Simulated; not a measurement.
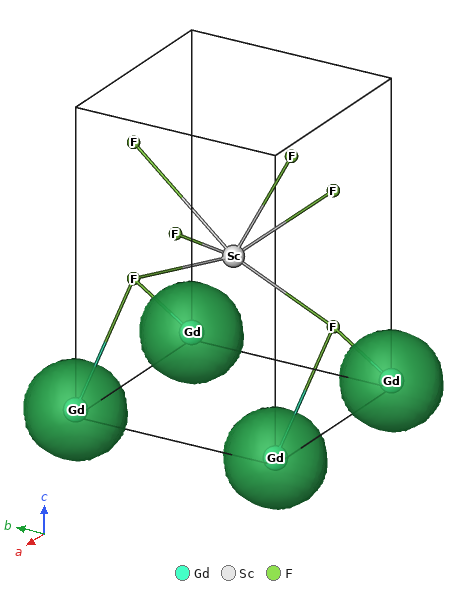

Figure 1: GdScF₃. Isosurfaces of the spin density at +0.3 (green) and −0.3 e/Å³ (red), seen at an oblique angle. Sticks mark near contacts.

Space group Pmm2; a generated structure, not necessarily the stable one; spin-polarised.

The calculation used DFT PBE, scalar-relativistic, plane waves, PAW.

In a PAW calculation such maps are meaningful between the atoms, not at the nuclei.

```
CELL_PARAMETERS angstrom
3.71908 0.00000 0.00000
0.00000 3.85582 0.00000
0.00000 0.00000 5.58930
ATOMIC_POSITIONS crystal
Gd 0.00000 0.00000 0.02346
Sc 0.50000 0.50000 0.47221
F 0.50000 0.00000 0.32211
F 0.50000 0.00000 0.76211
F 0.00000 0.50000 0.67011
```

> Which atoms carry the moments, and with what signs?

The largest spin moments sit on Gd: +6.6 μB in one cell of 5 atoms, with smaller moments on other sites: Sc (up to −0.08 μB): parallel main moments, as the calculation's own cell holds one site of this kind. The cell of the calculation (5 atoms) carries 6.6 μB of net spin moment. Only one sign reaches the isovalue.

Run time: the PBE cell relaxation behind this (5 atoms in its input) needed 4.2 min of wall time on 3 threads of AMD EPYC 7R43 (Zen 3), with a peak memory of 0.77 GiB. The host was shared with other jobs. The program was a development build.
